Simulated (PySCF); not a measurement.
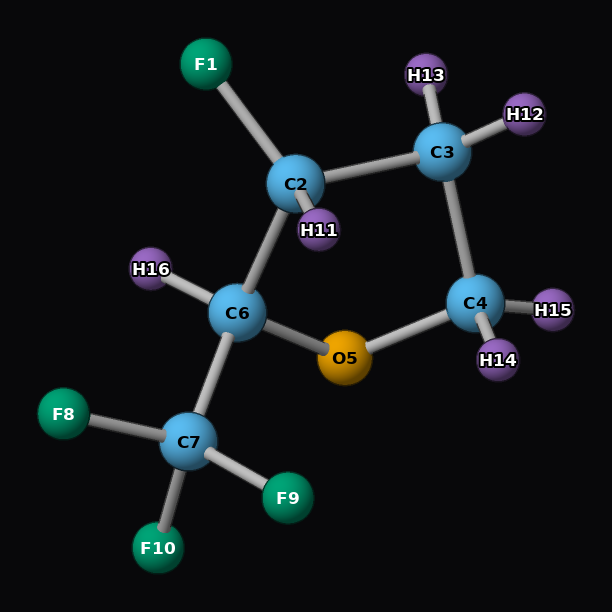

The questions are on isotropic NMR shieldings of the H atoms. Geometry: a frame of a GFN2-xTB molecular-dynamics simulation, not a minimum. Method: GIAO PBE0/pcSseg-1 NMR shielding, non-relativistic, gas phase (PySCF 2.14.0).

### Which H atom is the most shielded (lowest chemical shift)?

H12 (32.27 ppm).

### Which H atom is the least shielded (highest chemical shift)?

H11 (24.53 ppm).

### How wide is the range of H shifts?

7.74 ppm.

Give the isotropic NMR shieldings of the H atoms atom by atom.

```json
{"atom": "H11", "σ (ppm)": "24.53"}
{"atom": "H12", "σ (ppm)": "32.27"}
{"atom": "H13", "σ (ppm)": "30.03"}
{"atom": "H14", "σ (ppm)": "28.84"}
{"atom": "H15", "σ (ppm)": "29.86"}
{"atom": "H16", "σ (ppm)": "25.57"}
```

Cost: the PBE0/pcSseg-1 NMR shielding run behind this (16 atoms in its input) took 86 s (wall time) on one thread (processor not recorded).
